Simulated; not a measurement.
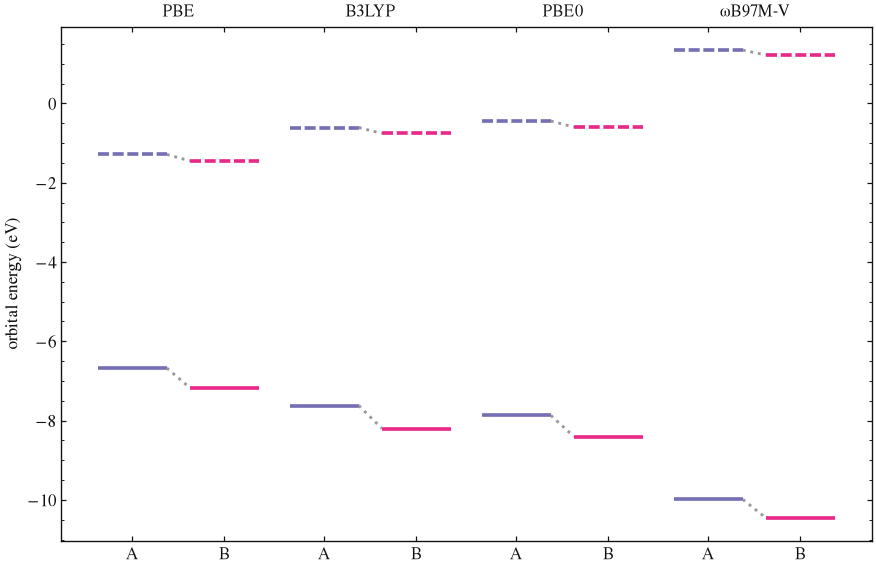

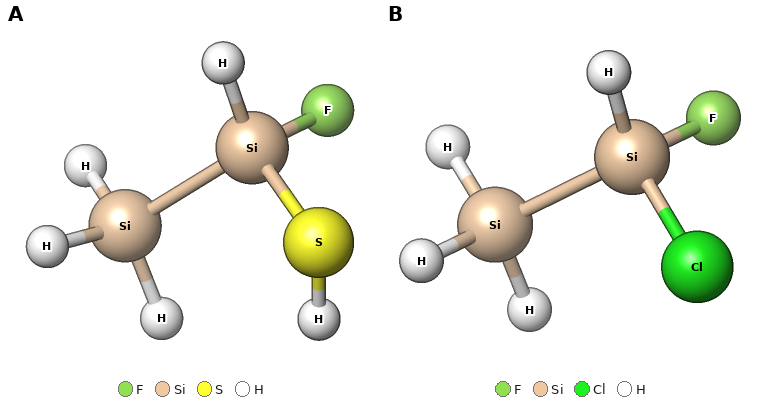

One change: A, Si₂H₅SF (SMILES F[Si@@H]([SiH3])S), becomes B, Si₂H₄ClF (SMILES F[Si@@H]([SiH3])Cl). SH on Si is replaced by Cl. HOMO (solid) and LUMO (dashed) computed in def2-TZVPP at PBE0-D4/def2-TZVP geometries, both minima by their frequencies, gas phase. Empty levels above zero depend strongly on the basis.

Question: What does the change do to HOMO and LUMO?

Answer: PBE: the HOMO falls by 0.50 eV, the LUMO falls by 0.16 eV, and the separation goes from 5.39 to 5.72 eV. B3LYP: the HOMO falls by 0.58 eV, the LUMO falls by 0.15 eV, and the separation goes from 7.01 to 7.44 eV. PBE0: the HOMO falls by 0.53 eV, the LUMO falls by 0.15 eV, and the separation goes from 7.42 to 7.81 eV. ωB97M-V: the HOMO falls by 0.46 eV, the LUMO falls by 0.12 eV, and the separation goes from 11.33 to 11.68 eV.

Question: Do the functionals agree on the effect?

Answer: They agree on the direction for both levels; the HOMO shift lies between −0.58 and −0.46 eV and the LUMO shift between −0.16 and −0.12 eV, while the separations themselves differ by up to 6.0 eV between functionals.
